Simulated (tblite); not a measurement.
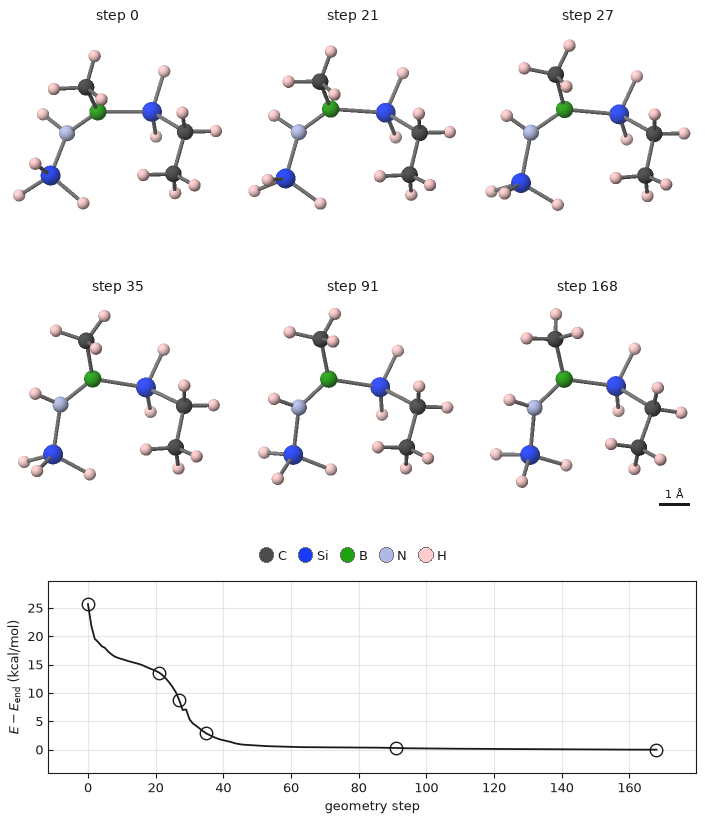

Frames of a relaxation of C3H14BNSi2, marked on the history of the run. Style: ball-and-stick. Shown face on.

These are results of GFN2-xTB geometry optimisation, gas phase in tblite, not measurements. 

### What happens along the run?

An H atom moves most after the best rigid fit: 1.83 Å. By element the largest moves are H 1.83 Å, N 1.16 Å, C 0.68 Å, Si 0.61 Å, B 0.39 Å. Near-neighbour distances that change, for instance: B–N 1.516 → 1.402 Å, N–Si 1.795 → 1.744 Å, C–Si 1.876 → 1.919 Å, B–Si 1.926 → 1.967 Å. Among the angles between lasting bonds that change: B–N–Si 109.1° → 135.0°, B–Si–H 109.5° → 117.9°, B–N–H 107.8° → 114.2°. Among other motions, groups turn about B–Si by about 35°. Over 168 geometry steps the energy falls by 25.7 kcal/mol. From step 0 to 21: an H atom moves most (0.56 Å), energy −12.1 kcal/mol. From step 21 to 27: an H atom moves most (0.65 Å), energy −4.91 kcal/mol. From step 27 to 35: an H atom moves most (0.57 Å), energy −5.84 kcal/mol. From step 35 to 91: H atoms move most (0.36 Å), energy −2.56 kcal/mol. From step 91 to 168: H atoms move most (0.52 Å), energy −0.30 kcal/mol.

Timing: the GFN2-xTB geometry optimisation behind this (21 atoms in its input) took 2.2 s of wall time on one thread of Intel Xeon Platinum 8488C, with a peak memory of 0.18 GiB. The host was shared with other jobs, which can slow a run.
